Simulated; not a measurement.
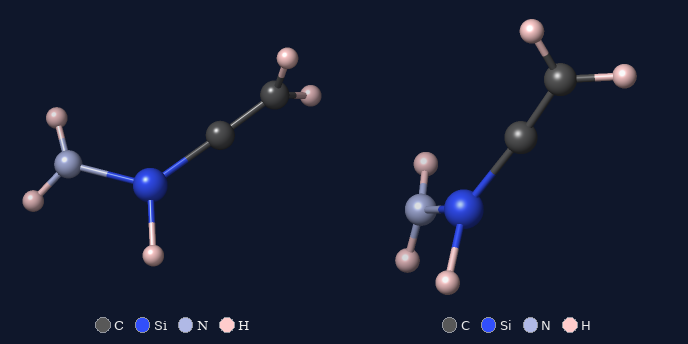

Both panels show the same species.

The computed structure is the end point of a PBE0-D4/def2-TZVP optimisation. No frequency run is at hand to confirm it as a minimum.

Description:

The molecule is C2H5NSi. Coordination, clear cases only: 1 C trigonal planar; 1 C linear; 1 Si trigonal planar.

The parts below concern this one geometry. Atoms keep their numbers from picture to picture.

### Dipole moment

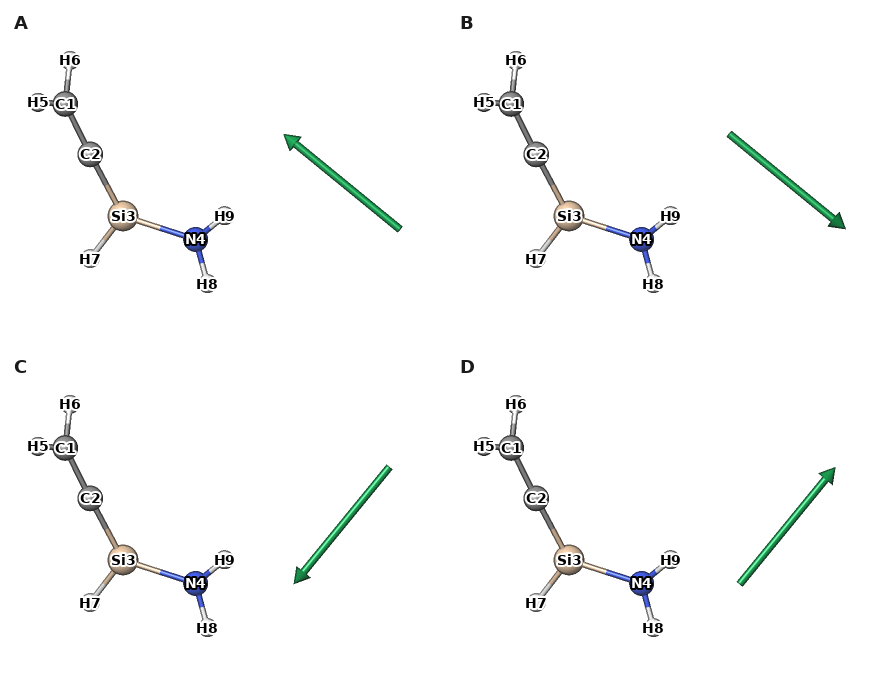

The same molecule four times, each with an arrow. No frequency run is at hand to confirm it as a minimum. Level of theory: RKS PBE0-D4/def2-TZVP.

Which arrow points along the dipole moment, from the negative to the positive end?

Answer. B. The dipole moment is 2.18 D; it points from the side of H6 to the side of H8 (the outermost atoms at the two ends).

### Electronic properties

No frequency run is at hand to confirm it as a minimum. Method: RKS r2SCAN-D4/def2-TZVPP.

Give the dispersion correction at this level.

Answer. −4.0 kJ/mol.

### Charges

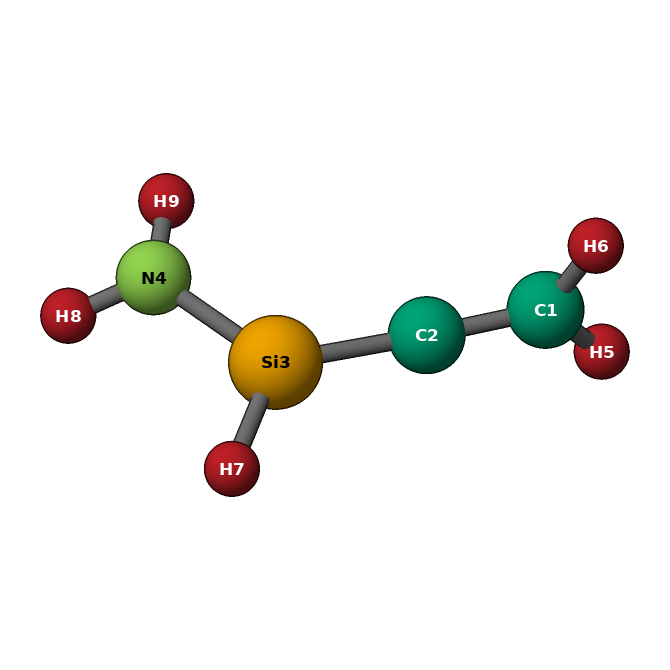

The questions are on Mulliken charges. No frequency run is at hand to confirm it as a minimum. Method: RKS PBE0-D4/def2-TZVP.

Which atom carries the highest charge (most positive or least negative)?

Answer. Si3 (0.35 e).

And the lowest?

Answer. N4 (−0.61 e).

List the Mulliken charges.

| atom | value (e) |
| --- | --- |
| C1 | −0.25 |
| C2 | −0.26 |
| Si3 | 0.35 |
| N4 | −0.61 |
| H5 | 0.13 |
| H6 | 0.13 |
| H7 | 0.00 |
| H8 | 0.25 |
| H9 | 0.25 |

Mulliken values depend strongly on the basis set and can even reverse the polarity of a bond.

Wall-clock times with 9 atoms in the input: r2SCAN-D4/def2-TZVPP, 4.7 s; PBE0-D4/def2-TZVP, 46 s. They ran on 2 threads of Arm Neoverse V1. Launch command: `dft run in.yaml --threads 2 --pin off --events-out ev --progress --plain --max-ram 4352MiB`. The times give a sense of scale, and aren't a controlled comparison. The hosts were shared with other jobs. The program was a development build.
